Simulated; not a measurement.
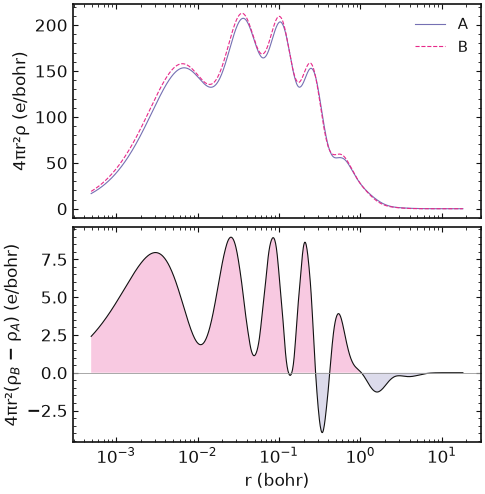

Two nuclei with the same 102 electrons, [Rn] 5f14 7s2, were computed: No; Rf²⁺. Method: scalar-relativistic Kohn-Sham, LB94 model potential, spin-unpolarised, spherical densities, finite nucleus; computed with the in-house radial solver.

The plot shows both radial densities and the radial density of run B less that of run A; on the logarithmic r axis, areas aren't charges.

Question: Assign A and B and describe the change of the density.

Answer: A is No; B is Rf²⁺. B holds 2.3 electrons more than A where the difference is positive (most at r = 0.026 bohr) and 2.3 electrons fewer where it is negative (most at r = 0.34 bohr), with no net change. The larger nuclear charge draws every shell in.

Run times: of two timed runs behind this, the shorter needed 5.5 s of wall time and the longer 5.6 s, on one thread (processor not recorded).
